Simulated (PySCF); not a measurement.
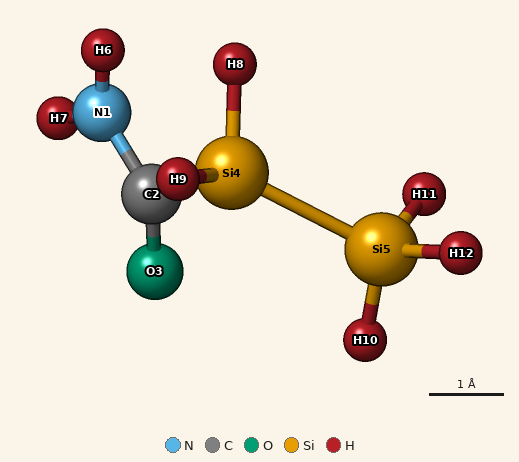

Fig. 1: The structure as given in the input (ball-and-stick view, seen at a tilt; atoms are numbered from 1 in the order of the input).

## What a change does: NMR shielding calculation on CH₇NOSi₂

System: CH₇NOSi₂, SMILES NC(=O)[SiH2][SiH3].
Method of the first run: GIAO PBE0/pcSseg-1 NMR shielding, non-relativistic, gas phase (PySCF 2.14.0).

The geometry comes from this level: GFN2-xTB, MD frame at 250 fs, 300 K. Text and figures count atoms from 1; the logs count them from 0 in places.

## Input, the first run
```
{"job": {"kind": "nmr", "xc": "PBE0", "basis": "pcSseg-1", "pop": false}, "charge": 0, "multiplicity": 1}
N     -2.471800    -0.389600    -0.577500
C     -1.387900    -0.580400     0.189700
O     -0.844600    -1.657200     0.478400
Si    -0.626400     1.081700     0.661200
Si     1.696200     0.836000     0.497300
H     -2.864500     0.514200    -0.807300
H     -2.921500    -1.238100    -0.882300
H     -1.235600     1.925600    -0.392000
H     -1.316800     1.684000     1.727300
H      2.074900    -0.399300     1.022100
H      1.955600     0.595000    -0.960500
H      2.621900     1.986000     0.934100
```

The first line tells a small driver script what to run in PySCF; the rest is the geometry in Å.

Launched with:
```bash
OMP_NUM_THREADS=1 python <driver script> task.json out
```

Hardware: 1 CPU thread, shared host.

## Output (the first run)
```
coarse grid: 10824 points
cycle   1  E = -750.6155507148  dE =  4.815e-01  |g| = 7.960e-01  |ddm| = 3.069e+00
cycle   2  E = -749.9486143554  dE =  6.669e-01  |g| = 1.933e+00  |ddm| = 2.544e+00
cycle   3  E = -750.7416217811  dE = -7.930e-01  |g| = 1.615e-01  |ddm| = 2.073e+00
cycle   4  E = -750.7451842196  dE = -3.562e-03  |g| = 1.046e-01  |ddm| = 1.943e-01
cycle   5  E = -750.7473561162  dE = -2.172e-03  |g| = 1.492e-02  |ddm| = 7.978e-02
cycle   6  E = -750.7474029697  dE = -4.685e-05  |g| = 5.667e-03  |ddm| = 1.745e-02
cycle   7  E = -750.7474105878  dE = -7.618e-06  |g| = 1.464e-03  |ddm| = 6.528e-03
final grid: 94864 points
cycle   8  E = -750.7821646646  dE =  5.444e-06  |g| = 1.320e-02  |ddm| = 1.679e-02
cycle   9  E = -750.7820436890  dE =  1.210e-04  |g| = 2.838e-02  |ddm| = 2.693e-02
cycle  10  E = -750.7821966104  dE = -1.529e-04  |g| = 1.362e-03  |ddm| = 2.002e-02
cycle  11  E = -750.7821970143  dE = -4.039e-07  |g| = 2.100e-04  |ddm| = 1.534e-03
cycle  12  E = -750.7821970239  dE = -9.545e-09  |g| = 6.216e-05  |ddm| = 2.608e-04
cycle  13  E = -750.7821970247  dE = -7.849e-10  |g| = 2.406e-05  |ddm| = 7.481e-05
converged SCF energy = -750.7821970247

GIAO shielding tensors (ppm)
atom      isotropic    diamagn.    paramagn.     s11        s22        s33       span
  0 N      123.117     322.779    -199.661     -6.151    140.367    235.136    241.287
  1 C        0.306     254.061    -253.755    -87.719    -16.880    105.519    193.238
  2 O     -182.282     402.968    -585.250   -651.459   -224.543    329.155    980.614
  3 Si     443.282     882.215    -438.933    378.385    443.212    508.249    129.864
  4 Si     463.104     880.270    -417.166    439.817    459.876    489.620     49.803
  5 H       24.991      31.700      -6.709     20.725     24.938     29.310      8.585
  6 H       26.490      29.652      -3.162     20.754     23.646     35.071     14.317
  7 H       27.913      32.010      -4.098     24.138     27.829     31.771      7.633
  8 H       28.166      30.257      -2.091     25.253     26.442     32.803      7.550
  9 H       28.774      30.684      -1.911     24.870     26.920     34.532      9.662
 10 H       27.669      29.455      -1.787     24.492     26.065     32.450      7.958
 11 H       27.314      27.510      -0.197     24.256     24.688     32.997      8.741
```

The input of the second run differs as follows (lines with − go, lines with + come):
```diff
-N     -2.471800    -0.389600    -0.577500
-C     -1.387900    -0.580400     0.189700
-O     -0.844600    -1.657200     0.478400
-Si    -0.626400     1.081700     0.661200
-Si     1.696200     0.836000     0.497300
-H     -2.864500     0.514200    -0.807300
-H     -2.921500    -1.238100    -0.882300
-H     -1.235600     1.925600    -0.392000
-H     -1.316800     1.684000     1.727300
-H      2.074900    -0.399300     1.022100
-H      1.955600     0.595000    -0.960500
-H      2.621900     1.986000     0.934100
+N     -2.311300    -1.151000     0.025700
+C     -1.248700    -1.061000     0.817000
+O     -0.669300    -2.056700     1.198800
+Si    -0.521300     0.605300     1.417800
+Si     1.020100     1.174100    -0.280200
+H     -2.953100    -0.326200    -0.148300
+H     -2.720800    -2.042800    -0.165600
+H     -1.670400     1.502100     1.567300
+H      0.411700     0.302000     2.491000
+H      2.336700     1.313300     0.321400
+H      1.246300     0.143900    -1.301800
+H      0.738500     2.455800    -0.997800
```

Predict how the results change.

With the same method and basis, the second run lies 4.8 kcal/mol lower. The HOMO goes from −7.01 to −6.87 eV. The dipole moment goes from 3.21 to 3.77 D. Of all shieldings, the largest change is that of N1, by +16.7 ppm. The number of SCF iterations is the same.

## Output (the second run)
```
coarse grid: 10824 points
cycle   1  E = -750.6161132073  dE =  4.806e-01  |g| = 8.195e-01  |ddm| = 3.059e+00
cycle   2  E = -749.7994024636  dE =  8.167e-01  |g| = 2.079e+00  |ddm| = 3.017e+00
cycle   3  E = -750.7497362698  dE = -9.503e-01  |g| = 1.583e-01  |ddm| = 2.587e+00
cycle   4  E = -750.7521776565  dE = -2.441e-03  |g| = 1.256e-01  |ddm| = 1.960e-01
cycle   5  E = -750.7552788338  dE = -3.101e-03  |g| = 1.317e-02  |ddm| = 7.786e-02
cycle   6  E = -750.7553164544  dE = -3.762e-05  |g| = 4.262e-03  |ddm| = 1.497e-02
cycle   7  E = -750.7553204611  dE = -4.007e-06  |g| = 1.535e-03  |ddm| = 5.601e-03
final grid: 94864 points
cycle   8  E = -750.7897624470  dE =  3.516e-06  |g| = 1.290e-02  |ddm| = 1.694e-02
cycle   9  E = -750.7896564668  dE =  1.060e-04  |g| = 2.693e-02  |ddm| = 2.610e-02
cycle  10  E = -750.7897930973  dE = -1.366e-04  |g| = 1.336e-03  |ddm| = 1.910e-02
cycle  11  E = -750.7897934847  dE = -3.874e-07  |g| = 1.935e-04  |ddm| = 1.460e-03
cycle  12  E = -750.7897934924  dE = -7.721e-09  |g| = 5.429e-05  |ddm| = 2.199e-04
cycle  13  E = -750.7897934929  dE = -5.521e-10  |g| = 2.444e-05  |ddm| = 7.299e-05
converged SCF energy = -750.7897934929

GIAO shielding tensors (ppm)
atom      isotropic    diamagn.    paramagn.     s11        s22        s33       span
  0 N      139.854     321.391    -181.537     38.349    153.370    227.842    189.492
  1 C        4.434     249.923    -245.489    -83.398     -3.337    100.037    183.435
  2 O     -193.442     400.095    -593.537   -622.050   -238.803    280.526    902.576
  3 Si     442.690     881.152    -438.461    363.275    470.372    494.424    131.149
  4 Si     461.102     880.396    -419.294    435.589    458.163    489.554     53.965
  5 H       25.622      29.701      -4.079     21.218     24.456     31.193      9.975
  6 H       26.933      30.302      -3.370     21.453     24.343     35.002     13.550
  7 H       27.301      29.496      -2.195     23.954     26.008     31.940      7.985
  8 H       27.317      29.484      -2.167     24.185     25.164     32.603      8.418
  9 H       28.152      29.519      -1.366     24.784     25.843     33.830      9.047
 10 H       27.999      29.895      -1.896     24.672     26.490     32.836      8.164
 11 H       27.827      28.754      -0.926     24.670     25.473     33.338      8.668
```

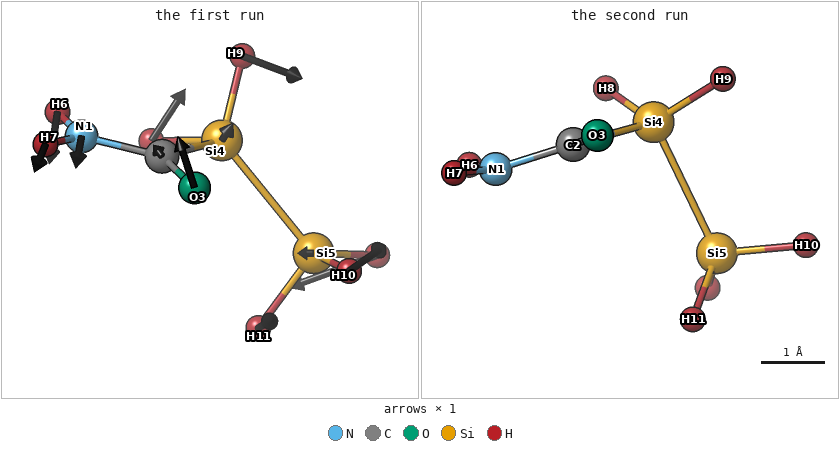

Fig. 2: The two input geometries at one scale (ball-and-stick view, seen at a tilt). The black arrows on the first give the shifts of the atoms after the best rigid fit, at true length. The largest move after the best rigid fit is that of an H atom, 1.55 Å. Largest moves by element: H 1.55 Å, O 0.88 Å, N 0.56 Å, Si 0.37 Å, C 0.26 Å. Among the contacts that change: H–Si 1.395 → 1.454 Å, H–N 1.012 → 1.059 Å, H–Si 1.540 → 1.496 Å, H–Si 1.500 → 1.468 Å.

## The two runs side by side

```csv
quantity,the first run,the second run
outcome,converged,converged
total energy (hartree),−750.782197,−750.789793
HOMO (eV),−7.01,−6.87
LUMO (eV),−0.55,−0.59
dipole moment (D),3.21,3.77
shielding of N1 (ppm),123.1,139.9
shielding of C2 (ppm),0.3,4.4
shielding of O3 (ppm),−182.3,−193.4
shielding of Si5 (ppm),463.1,461.1
shielding of H6 (ppm),25.0,25.6
shielding of H9 (ppm),28.2,27.3
shielding of H10 (ppm),28.8,28.2
SCF iterations,13,13
basis functions,134,134
wall time (shared host),27 s,26 s
```

Hardware used for the timed runs behind this: one thread of Intel Xeon at 2.5 GHz. The machines were shared with other jobs.
